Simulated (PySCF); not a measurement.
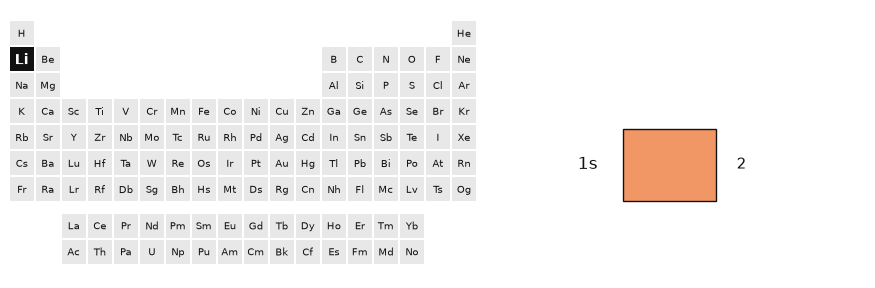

**Figure 1.** Left, the place of lithium in the periodic table; right, the outer shells of the nominal configuration: a box for each of the 2l + 1 orbitals, shaded by the share of the shell that is filled, with the electron count at the right.

## Atomic calculation for Li⁺

Li⁺, configuration 1s2, multiplicity 1. Computed at this level: unrestricted HF, aug-cc-pVQZ plus 1 even-tempered diffuse shell per l, non-relativistic, point nucleus (PySCF).

Input file:
```python
from pyscf import gto, scf, dft, mp, cc
import basis_set_exchange as bse
mol = gto.M(atom="Li 0 0 0", charge=1, spin=0, symmetry="D2h",
            basis=gto.basis.parse(bse.get_basis("aug-cc-pVQZ", elements=["Li"], fmt="nwchem", augment_diffuse=1)))
mf = scf.UHF(mol)
mf.irrep_nelec = {'Ag': (1, 1)}
mf.kernel()
```

The script is an equivalent of what the driver set up; the driver started from orbitals of its own, so the log can be shorter than this script's would be, and it computed the properties (radii, ⟨L²⟩, response) afterwards. It held the occupations shell by shell, which the script's counts by irreducible representation don't always enforce.

Hardware: 1 CPU thread, shared host.

Log (extracts):
```
damping factor = 0
level_shift factor = 0
DIIS = <class 'pyscf.scf.diis.CDIIS'>
diis_start_cycle = 1
diis_space = 10
diis_damp = 0
SCF conv_tol = 1e-09
SCF conv_tol_grad = None
number electrons alpha = 1  beta = 1
cycle= 1 E= -7.23638450865276  delta_E= -1.87e-14  |g|= 2.04e-08  |ddm|= 1.5e-06
converged SCF energy = -7.23638450865276  <S^2> = -1.7763568e-15  2S+1 = 1
```

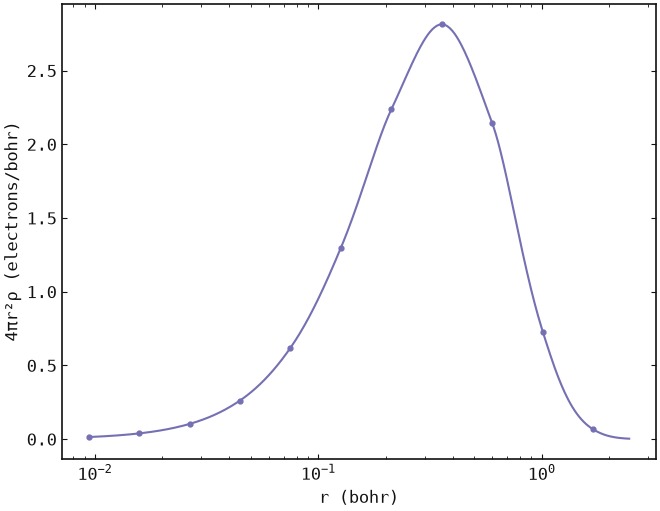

**Figure 2.** Spherically averaged radial density 4πr²ρ of the mean field; markers are the stored points, which are sparse, and the line is a monotone interpolation between them. The largest stored value is 2.81 electrons/bohr at r = 0.36 bohr. Root-mean-square radii of the shells: 1s 0.667 bohr.

Key numbers:

- outcome: converged
- total energy: −7.236385 hartree
- kinetic energy: 7.236434 hartree
- −E/T (1 by the virial theorem at the basis-set limit): 1.0000
- SCF iterations: 1
- CPU time: 1.2 s (integrals apart)
